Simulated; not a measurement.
**Run report: C₃H₆N₂O, nudged elastic band**

System: C₃H₆N₂O.
Method: RKS B3LYP-D4/def2-SVP.

One setting was made poor on purpose. It belongs to a series of runs on one base structure; here: band between the two ends. Figures and captions count atoms from 1; the log counts them from 0 in places.

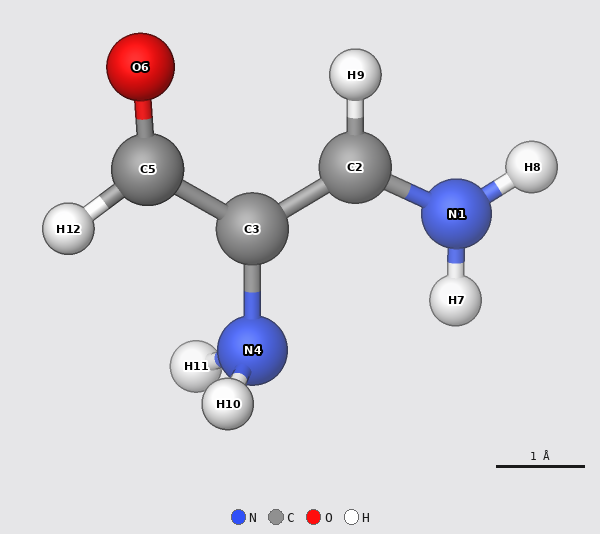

**Figure 1.** The structure as given in the input (ball-and-stick view, seen at a tilt; atoms are numbered from 1 in the order of the input).

**Input file**
```yaml
crystal:
  periodic: [false, false, false]
  atoms:
    - { symbol: "N", position_ang: [-1.314404, -1.496819, 0.035329] }
    - { symbol: C, position_ang: [-0.947077, -0.243839, 0.356011] }
    - { symbol: C, position_ang: [0.257138, 0.309517, 0.010635] }
    - { symbol: "N", position_ang: [1.180546, -0.492244, -0.73951] }
    - { symbol: C, position_ang: [0.55231, 1.678727, 0.412397] }
    - { symbol: O, position_ang: [-0.177601, 2.421776, 1.046356] }
    - { symbol: H, position_ang: [-0.656279, -2.048594, -0.506695] }
    - { symbol: H, position_ang: [-2.215573, -1.875411, 0.284923] }
    - { symbol: H, position_ang: [-1.652585, 0.365112, 0.928382] }
    - { symbol: H, position_ang: [1.424719, -0.060982, -1.631627] }
    - { symbol: H, position_ang: [2.056267, -0.639285, -0.236254] }
    - { symbol: H, position_ang: [1.569437, 2.027041, 0.074153] }
basis:
  gaussian: { orbitals: def2-SVP }
hamiltonian:
  xc: b3lyp
  dispersion: d4
neb:
  order_check: false
  images: 7
  f_tol: 0.03
  max_iterations: 54
  initial_path: linear
  final_atoms:
    - { symbol: "N", position_ang: [-1.21253653, -1.45659873, -0.0393815] }
    - { symbol: C, position_ang: [-0.86236952, -0.19912153, 0.31543827] }
    - { symbol: C, position_ang: [0.32029393, 0.41260965, 0.01169786] }
    - { symbol: "N", position_ang: [1.3650743, -0.20765517, -0.73947792] }
    - { symbol: C, position_ang: [0.5249518, 1.7897309, 0.47029107] }
    - { symbol: O, position_ang: [-0.26442258, 2.44907175, 1.12344627] }
    - { symbol: H, position_ang: [-0.53677671, -2.05319364, -0.50023193] }
    - { symbol: H, position_ang: [-2.07582933, -1.87261423, 0.27804391] }
    - { symbol: H, position_ang: [-1.60074462, 0.3790841, 0.87931578] }
    - { symbol: H, position_ang: [1.82502814, -0.97840954, -0.25545769] }
    - { symbol: H, position_ang: [1.0764027, -0.52324828, -1.66473138] }
    - { symbol: H, position_ang: [1.51782641, 2.20534371, 0.15514725] }
```

Launch command:
```bash
dft run input.yaml --threads 2 --pin off --max-ram 3072MiB --backend cpu --events-out ev --progress --plain --runs-dir out
```

**Log**
```
Engine: dft, aarch64-unknown-linux-gnu
Functional definition: B3LYP
  parameter a0 = 0.2
  parameter ax = 0.72
  parameter ac = 0.81
  exchange = (1 - a0 - ax)*slater_x + ax*b88_x + a0*exact_x
  correlation = (1 - ac)*vwn_rpa_c + ac*lyp_c
1297 factors; integrals over basis functions are off by at most 2.8e-4 eV
mean field evaluation 1: about -8219.5512 eV, gradient 6.8e1 eV
mean field evaluation 2: about -8210.2816 eV, gradient 9.7e1 eV
mean field evaluation 4: about -8229.0045 eV, gradient 5.2e0 eV
mean field evaluation 8: about -8229.1090 eV, gradient 5.3e-1 eV
mean field evaluation 16: about -8229.1097 eV, gradient 8.0e-5 eV
mean field -8229.10969783 eV, -302.4142035045 hartree, gradient 8.1e-5 eV, S^2 0.000000; 0 other end points of the search recorded, 0 dependent functions left out
the calculation of the forces begins
reference -8229.10993634 eV, -302.4142122695 hartree; 23, 23 occupied and 91, 91 virtual orbitals, 1297 factors
1297 factors; integrals over basis functions are off by at most 7.0e-4 eV
mean field evaluation 32: about -8228.9653 eV, gradient 1.2e-3 eV
mean field -8228.96531055 eV, -302.4088973697 hartree, gradient 2.4e-5 eV, S^2 0.000000; 0 other end points of the search recorded, 0 dependent functions left out
[... from here on the field's lines of each further geometry are left out, up to the last ...]
NEB iter   1: max|band force component| = 2.053e0 eV/Å  barrier→ = 0.6284 eV  barrier← = 0.4837 eV  Δτ_max = 0.1205 Å  (267 SCF iters)
NEB iter   2: max|band force component| = 1.355e0 eV/Å  barrier→ = 0.3289 eV  barrier← = 0.1842 eV  Δτ_max = 0.1949 Å  (221 SCF iters)
NEB iter   3: max|band force component| = 3.006e0 eV/Å  barrier→ = 0.4608 eV  barrier← = 0.3161 eV  Δτ_max = 0.1014 Å  (236 SCF iters)
NEB iter   4: max|band force component| = 1.140e0 eV/Å  barrier→ = 0.2637 eV  barrier← = 0.1190 eV  Δτ_max = 0.0886 Å  (221 SCF iters)
NEB iter   5: max|band force component| = 2.056e-1 eV/Å  barrier→ = 0.2149 eV  barrier← = 0.0702 eV  CI = image 5  Δτ_max = 0.0448 Å  (228 SCF iters)
NEB iter   6: max|band force component| = 1.705e-1 eV/Å  barrier→ = 0.2138 eV  barrier← = 0.0691 eV  CI = image 5  Δτ_max = 0.0298 Å  (226 SCF iters)
NEB iter   7: max|band force component| = 1.038e-1 eV/Å  barrier→ = 0.2107 eV  barrier← = 0.0660 eV  CI = image 5  Δτ_max = 0.0528 Å  (238 SCF iters)
NEB iter   8: max|band force component| = 1.048e-1 eV/Å  barrier→ = 0.2089 eV  barrier← = 0.0642 eV  CI = image 5  Δτ_max = 0.0236 Å  (227 SCF iters)
NEB iter   9: max|band force component| = 5.982e-2 eV/Å  barrier→ = 0.2082 eV  barrier← = 0.0635 eV  CI = image 5  Δτ_max = 0.0264 Å  (229 SCF iters)
NEB iter  10: max|band force component| = 8.792e-2 eV/Å  barrier→ = 0.2063 eV  barrier← = 0.0616 eV  CI = image 5  Δτ_max = 0.0132 Å  (226 SCF iters)
NEB iter  11: max|band force component| = 2.632e-1 eV/Å  barrier→ = 0.2061 eV  barrier← = 0.0614 eV  CI = image 5  Δτ_max = 0.0066 Å  (226 SCF iters)
NEB iter  12: max|band force component| = 1.099e-1 eV/Å  barrier→ = 0.2055 eV  barrier← = 0.0608 eV  CI = image 5  Δτ_max = 0.0132 Å  (224 SCF iters)
NEB iter  13: max|band force component| = 5.743e-2 eV/Å  barrier→ = 0.2052 eV  barrier← = 0.0606 eV  CI = image 5  Δτ_max = 0.0132 Å  (223 SCF iters)
the calculation of the forces begins
reference -8228.96033817 eV, -302.4087146382 hartree; 23, 23 occupied and 91, 91 virtual orbitals, 1297 factors
1297 factors; integrals over basis functions are off by at most 7.1e-4 eV
mean field -8228.90678983 eV, -302.4067467727 hartree, gradient 5.7e-6 eV, S^2 0.000000; 1 other end points of the search recorded, 0 dependent functions left out
the calculation of the forces begins
reference -8228.90701939 eV, -302.4067552089 hartree; 23, 23 occupied and 91, 91 virtual orbitals, 1297 factors
NEB iter  14: max|band force component| = 2.964e-2 eV/Å  barrier→ = 0.2051 eV  barrier← = 0.0604 eV  CI = image 5  Δτ_max = 0.0000 Å  (416 SCF iters)
```

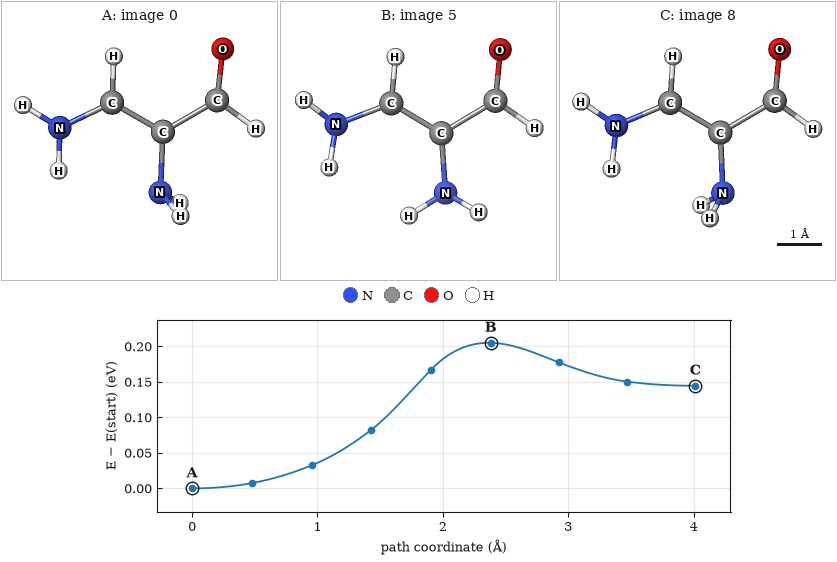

**Figure 2.** Images of the last band (counted from 0; ball-and-stick, seen on its broad side) above the energy along the path; the line is a cubic interpolation that uses the forces. The highest image is number 5, 0.205 eV above the start and 0.060 eV above the end (the climbing image); the end lies 0.145 eV above the start. The path is 4.01 Å long. The band converged in 14 iterations.

```
Total energy: -8229.27695390 eV, -302.4203500516 hartree
Atom 0 at    -1.012686    -1.630043     0.538526 Å, force    -0.007802    -0.001569    -0.014283 eV/Å
Atom 1 at    -0.797201    -0.277743     0.479217 Å, force     0.002795     0.005173     0.003096 eV/Å
Atom 2 at     0.187606     0.370802    -0.202284 Å, force    -0.001556    -0.012770    -0.004822 eV/Å
Atom 3 at     1.169450    -0.249273    -1.013329 Å, force    -0.001631     0.001349     0.004324 eV/Å
Atom 4 at     0.181260     1.835729    -0.170985 Å, force    -0.001766     0.012904     0.012516 eV/Å
Atom 5 at    -0.589608     2.539330     0.454495 Å, force     0.002555    -0.005034    -0.007315 eV/Å
Atom 6 at    -0.279077    -2.270205     0.259331 Å, force     0.004782    -0.001551     0.006112 eV/Å
Atom 7 at    -1.620370    -1.983596     1.265903 Å, force     0.001374    -0.000606     0.004941 eV/Å
Atom 8 at    -1.526914     0.352684     0.992232 Å, force     0.000299    -0.000271     0.000657 eV/Å
Atom 9 at     2.079424     0.201415    -0.934461 Å, force    -0.002084    -0.000173    -0.003215 eV/Å
Atom 10 at     1.291651    -1.242374    -0.837680 Å, force     0.000539     0.000786     0.000063 eV/Å
Atom 11 at     0.993362     2.298272    -0.796865 Å, force     0.002496     0.001760    -0.002074 eV/Å
Dipole moment:     0.337754    -0.999001     0.166386 e Å
this run last wrote the band of iteration 14 to [file]
```

**The last band as extended XYZ (Å, eV, eV/Å)**
```
12
Properties=species:S:1:pos:R:3:forces:R:3 image=0 energy=-8229.48185
N    -1.3144   -1.4968    0.0353   -0.0055  -0.0057   0.0003
C    -0.9471   -0.2438    0.3560    0.0008   0.0026  -0.0008
C     0.2571    0.3095    0.0106   -0.0041  -0.0040  -0.0008
N     1.1805   -0.4922   -0.7395    0.0056   0.0031  -0.0014
C     0.5523    1.6787    0.4124    0.0013   0.0011   0.0058
O    -0.1776    2.4218    1.0464   -0.0007  -0.0005  -0.0015
H    -0.6563   -2.0486   -0.5067    0.0000   0.0021   0.0011
H    -2.2156   -1.8754    0.2849    0.0047   0.0019  -0.0007
H    -1.6526    0.3651    0.9284   -0.0001   0.0007  -0.0003
H     1.4247   -0.0610   -1.6316   -0.0008  -0.0023   0.0036
H     2.0563   -0.6393   -0.2363   -0.0025   0.0007  -0.0029
H     1.5694    2.0270    0.0742    0.0012   0.0001  -0.0024
12
Properties=species:S:1:pos:R:3:forces:R:3 image=1 energy=-8229.47437
N    -1.2137   -1.5655    0.2068   -0.0043  -0.0003  -0.0017
C    -0.9039   -0.2706    0.4312   -0.0038  -0.0002  -0.0040
C     0.2407    0.3244   -0.0238    0.0027   0.0023   0.0083
N     1.1555   -0.4613   -0.7952    0.0006  -0.0079   0.0037
C     0.4781    1.7324    0.2729   -0.0021  -0.0018   0.0029
O    -0.2648    2.4776    0.8878    0.0039  -0.0019   0.0010
H    -0.6389   -2.0534   -0.4754    0.0040  -0.0005   0.0033
H    -2.1398   -1.9177    0.4036   -0.0022   0.0014  -0.0033
H    -1.5931    0.3238    1.0371   -0.0031   0.0015  -0.0031
H     1.5885    0.0795   -1.5426   -0.0145  -0.0061  -0.0138
H     1.9147   -0.8373   -0.2242    0.0151   0.0164   0.0038
H     1.4536    2.1133   -0.1441    0.0038  -0.0030   0.0029
12
Properties=species:S:1:pos:R:3:forces:R:3 image=2 energy=-8229.44935
N    -1.1151   -1.6062    0.3351   -0.0045   0.0013  -0.0016
C    -0.8609   -0.2788    0.4777   -0.0035   0.0003   0.0025
C     0.2269    0.3424   -0.0654   -0.0014  -0.0019   0.0037
N     1.1429   -0.4180   -0.8484   -0.0016  -0.0098   0.0092
C     0.4019    1.7767    0.1403    0.0058  -0.0042   0.0082
O    -0.3598    2.5190    0.7335    0.0030   0.0004  -0.0015
H    -0.6327   -2.0744   -0.4283    0.0064   0.0047  -0.0006
H    -2.0284   -1.9638    0.5821   -0.0083   0.0002  -0.0133
H    -1.5376    0.3107    1.1007   -0.0041  -0.0012   0.0020
H     1.7644    0.1774   -1.3929   -0.0313  -0.0083  -0.0384
H     1.7317   -1.0219   -0.2716    0.0328   0.0257   0.0261
H     1.3437    2.1819   -0.3287    0.0067  -0.0071   0.0036
12
Properties=species:S:1:pos:R:3:forces:R:3 image=3 energy=-8229.39921
N    -1.0200   -1.6308    0.4653    0.0075  -0.0041   0.0023
C    -0.8211   -0.2781    0.4967   -0.0025  -0.0022   0.0123
C     0.2157    0.3578   -0.1181   -0.0021  -0.0061   0.0117
N     1.1508   -0.3571   -0.9096   -0.0076  -0.0238   0.0159
C     0.3238    1.8088    0.0184    0.0048  -0.0010   0.0019
O    -0.4520    2.5365    0.6100    0.0007   0.0020  -0.0142
H    -0.6138   -2.1435   -0.3120   -0.0151   0.0255  -0.0368
H    -1.9046   -1.9926    0.7979   -0.0070  -0.0009  -0.0241
H    -1.5036    0.3249    1.0989    0.0030  -0.0065   0.0207
H     1.9262    0.2335   -1.2048   -0.0449   0.0034  -0.0726
H     1.5464   -1.1562   -0.4135    0.0519   0.0243   0.0781
H     1.2290    2.2417   -0.4951    0.0113  -0.0106   0.0048
12
Properties=species:S:1:pos:R:3:forces:R:3 image=4 energy=-8229.31451
N    -0.9751   -1.6263    0.5669    0.0504  -0.0054   0.0593
C    -0.7972   -0.2742    0.4913    0.0117   0.0142   0.0208
C     0.2055    0.3693   -0.1697   -0.0041  -0.0250   0.0086
N     1.1685   -0.2907   -0.9746   -0.0171  -0.0196  -0.0047
C     0.2494    1.8280   -0.0862   -0.0155   0.0268   0.0088
O    -0.5267    2.5390    0.5260    0.0049  -0.0081  -0.0283
H    -0.4958   -2.2500   -0.0681   -0.0544   0.0029  -0.0882
H    -1.7954   -1.9991    1.0223   -0.0329  -0.0073  -0.0374
H    -1.5030    0.3495    1.0434    0.0104  -0.0026   0.0278
H     2.0388    0.2360   -1.0287   -0.0219   0.0266  -0.0635
H     1.4006   -1.2214   -0.6346    0.0573   0.0030   0.1003
H     1.1075    2.2848   -0.6540    0.0114  -0.0054  -0.0034
12
Properties=species:S:1:pos:R:3:forces:R:3 image=5 energy=-8229.27672
N    -1.0127   -1.6300    0.5385   -0.0078  -0.0016  -0.0143
C    -0.7972   -0.2777    0.4792    0.0028   0.0052   0.0031
C     0.1876    0.3708   -0.2023   -0.0016  -0.0128  -0.0048
N     1.1695   -0.2493   -1.0133   -0.0016   0.0013   0.0043
C     0.1813    1.8357   -0.1710   -0.0018   0.0129   0.0125
O    -0.5896    2.5393    0.4545    0.0026  -0.0050  -0.0073
H    -0.2791   -2.2702    0.2593    0.0048  -0.0016   0.0061
H    -1.6204   -1.9836    1.2659    0.0014  -0.0006   0.0049
H    -1.5269    0.3527    0.9922    0.0003  -0.0003   0.0007
H     2.0794    0.2014   -0.9345   -0.0021  -0.0002  -0.0032
H     1.2917   -1.2424   -0.8377    0.0005   0.0008   0.0001
H     0.9934    2.2983   -0.7969    0.0025   0.0018  -0.0021
12
Properties=species:S:1:pos:R:3:forces:R:3 image=6 energy=-8229.30440
N    -0.8810   -1.6328    0.6488    0.0076  -0.0031  -0.0020
C    -0.7658   -0.2743    0.5097    0.0021   0.0073  -0.0081
C     0.1739    0.3910   -0.2190   -0.0002  -0.0020   0.0071
N     1.1780   -0.2176   -1.0087    0.0015   0.0061  -0.0045
C     0.0903    1.8552   -0.2708   -0.0060   0.0079   0.0123
O    -0.6744    2.5515    0.3703    0.0019  -0.0004  -0.0032
H    -0.0549   -2.2039    0.5042    0.0173   0.0088   0.0203
H    -1.5046   -1.9819    1.3653    0.0062  -0.0002  -0.0028
H    -1.5471    0.3337    0.9724   -0.0074  -0.0014  -0.0072
H     2.1295    0.0356   -0.7518    0.0108  -0.0290   0.0342
H     1.1010   -1.2241   -1.1072   -0.0285   0.0006  -0.0384
H     0.8320    2.3124   -0.9793   -0.0053   0.0053  -0.0078
12
Properties=species:S:1:pos:R:3:forces:R:3 image=7 energy=-8229.33140
N    -0.7241   -1.6013    0.7803    0.0077   0.0011   0.0048
C    -0.7268   -0.2593    0.5517    0.0015   0.0021   0.0051
C     0.1587    0.4174   -0.2351   -0.0004   0.0004  -0.0177
N     1.1948   -0.2027   -0.9865   -0.0091  -0.0090   0.0031
C    -0.0160    1.8667   -0.3841   -0.0072  -0.0002   0.0098
O    -0.8166    2.5543    0.2232    0.0000  -0.0012  -0.0081
H     0.1264   -2.1213    0.5942    0.0035   0.0018  -0.0015
H    -1.3315   -1.9850    1.4916    0.0028  -0.0009  -0.0013
H    -1.5455    0.3151    0.9944    0.0000   0.0009   0.0000
H     2.1070   -0.2171   -0.5331    0.0000  -0.0094   0.0152
H     0.9652   -1.1340   -1.3248   -0.0044   0.0099  -0.0108
H     0.6852    2.3124   -1.1377    0.0056   0.0045   0.0013
12
Properties=species:S:1:pos:R:3:forces:R:3 image=8 energy=-8229.33715
N    -1.1811   -1.4830   -0.0067    0.0015   0.0086   0.0064
C    -0.8541   -0.2139    0.3285   -0.0047  -0.0017  -0.0060
C     0.3112    0.4194    0.0028    0.0007  -0.0017   0.0008
N     1.3601   -0.1875   -0.7536   -0.0012  -0.0076   0.0026
C     0.4914    1.8062    0.4421   -0.0014   0.0037   0.0001
O    -0.3041    2.4564    1.0968    0.0018  -0.0016  -0.0009
H    -0.4982   -2.0705   -0.4686    0.0015  -0.0009  -0.0015
H    -2.0313   -1.9135    0.3263   -0.0011  -0.0005  -0.0008
H    -1.5980    0.3552    0.8943    0.0014  -0.0040   0.0010
H     1.8425   -0.9421   -0.2660   -0.0018   0.0050  -0.0061
H     1.0672   -0.5207   -1.6714    0.0032   0.0010   0.0042
H     1.4712    2.2392    0.1097   -0.0001  -0.0003   0.0003
```

**Results in brief**

```json
{"quantity": "outcome", "value": "converged"}
{"quantity": "barrier, forward", "value": "0.205 eV"}
{"quantity": "barrier, backward", "value": "0.060 eV"}
{"quantity": "hardware", "value": "2 threads of Arm Neoverse V1, 24 GiB of memory available, shared host"}
{"quantity": "wall time", "value": "5.2 min (CPU time 10 min)"}
{"quantity": "peak memory", "value": "0.26 GiB"}
```

**Remarks**

A deliberately poor setting: straight start. The order of the saddle point was not checked.
